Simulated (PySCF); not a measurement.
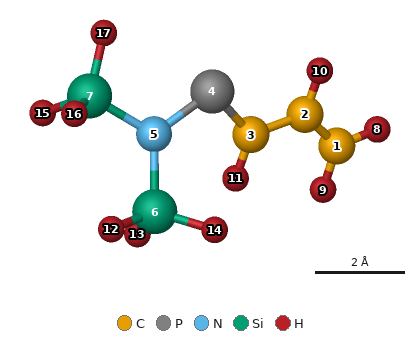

Figure 1. The input geometry (ball-and-stick view, seen at a tilt; atoms are numbered from 1 in the order of the input).

## Run report: C3H10NPSi2, spin–spin coupling calculation

C3H10NPSi2, computed with LDA/MINI indirect spin-spin coupling, non-relativistic, gas phase (PySCF 2.14.0).

The run did not end well. The geometry comes from this level: GFN2-xTB. It belongs to a series of runs on one base structure; here: LDA/MINI; damp 0.2.

### Input
```
{"job": {"kind": "j", "xc": "LDA", "basis": "MINI", "scf": {"damp": 0.2}}, "charge": 0, "multiplicity": 1}
C      3.671223    -0.443888     0.238593
C      2.667320     0.233988    -0.322826
C      1.286968     0.012954    -0.021170
P      0.069582     0.891785    -0.795547
N     -1.381423     0.355612    -0.080577
Si    -1.492514    -0.301833     1.537873
Si    -2.820497     0.449376    -1.082231
H      4.700000    -0.256250    -0.014155
H      3.487194    -1.212783     0.971124
H      2.880449     1.001379    -1.056267
H      1.057128    -0.746754     0.716749
H     -2.863421    -0.055373     1.972125
H     -1.219846    -1.740996     1.501086
H     -0.527348     0.422670     2.360577
H     -3.308289    -0.916998    -1.275050
H     -3.811799     1.256941    -0.373916
H     -2.401725     1.062201    -2.337914
```

The first line tells a small driver script what to run in PySCF; the rest is the geometry in Å.

Machine: 1 CPU thread, shared host.

Launch command:
```bash
OMP_NUM_THREADS=1 python <driver script> task.json out
```

### Log
```
damping 0.20 in the first 6 cycles
final grid: 134120 points
cycle   1  E = -1083.7296762803  dE =  4.393e-01  |g| = 6.421e-01  |ddm| = 6.333e+00
cycle   2  E = -1083.5269832881  dE =  2.027e-01  |g| = 1.054e+00  |ddm| = 2.831e+00
cycle   3  E = -1083.1735172694  dE =  3.535e-01  |g| = 1.318e+00  |ddm| = 4.209e+00
cycle   4  E = -1081.4340057504  dE =  1.740e+00  |g| = 2.538e+00  |ddm| = 5.747e+00
cycle   5  E = -1076.6020570740  dE =  4.832e+00  |g| = 2.217e+00  |ddm| = 1.145e+01
cycle   6  E = -1015.7044377551  dE =  6.090e+01  |g| = 3.723e+00  |ddm| = 2.924e+01
cycle   7  E = -1021.9283653562  dE = -6.224e+00  |g| = 1.755e+00  |ddm| = 3.690e+01
cycle   8  E = -1013.9694511791  dE =  7.959e+00  |g| = 3.084e+00  |ddm| = 3.710e+01
cycle   9  E = -1015.9592984878  dE = -1.990e+00  |g| = 4.053e+00  |ddm| = 1.627e+00
cycle  10  E = -1021.2024174534  dE = -5.243e+00  |g| = 5.243e+00  |ddm| = 3.683e+00
[... 60 cycles left out ...]
cycle  71  E = -1014.2562299412  dE =  7.673e+00  |g| = 3.272e+00  |ddm| = 3.710e+01
cycle  72  E = -1014.3037252791  dE = -4.750e-02  |g| = 3.302e+00  |ddm| = 4.607e-02
cycle  73  E = -1024.6337594830  dE = -1.033e+01  |g| = 5.121e+00  |ddm| = 6.649e+00
cycle  74  E = -1024.3747014013  dE =  2.591e-01  |g| = 5.079e+00  |ddm| = 2.419e-01
cycle  75  E = -1036.4503508890  dE = -1.208e+01  |g| = 5.712e+00  |ddm| = 8.766e+00
cycle  76  E = -1024.0174310967  dE =  1.243e+01  |g| = 5.078e+00  |ddm| = 8.857e+00
cycle  77  E = -1023.8175794313  dE =  1.999e-01  |g| = 5.070e+00  |ddm| = 1.978e-01
cycle  78  E = -1023.8733859824  dE = -5.581e-02  |g| = 5.086e+00  |ddm| = 9.134e-01
cycle  79  E = -1021.9265684247  dE =  1.947e+00  |g| = 1.763e+00  |ddm| = 3.624e+01
cycle  80  E = -1014.1344163935  dE =  7.792e+00  |g| = 3.196e+00  |ddm| = 3.710e+01
SCF not converged, last energy = -1014.1344163935
```

### Outcome

```json
{"quantity": "outcome", "value": "not converged"}
{"quantity": "total energy", "value": "−1014.134416 hartree"}
{"quantity": "HOMO", "value": "−1.10 eV"}
{"quantity": "LUMO", "value": "7.04 eV"}
{"quantity": "dipole moment", "value": "391.59 D"}
{"quantity": "wall time", "value": "28 s"}
{"quantity": "peak memory", "value": "0.56 GiB"}
```

### Diagnosis

Settings chosen away from the usual ones: LDA/MINI; damp 0.2. The run did not converge. At least one of its steps failed, so the values that rest on that step are not results.

Hardware: one thread of Arm Neoverse V2. The machine was shared with other jobs.
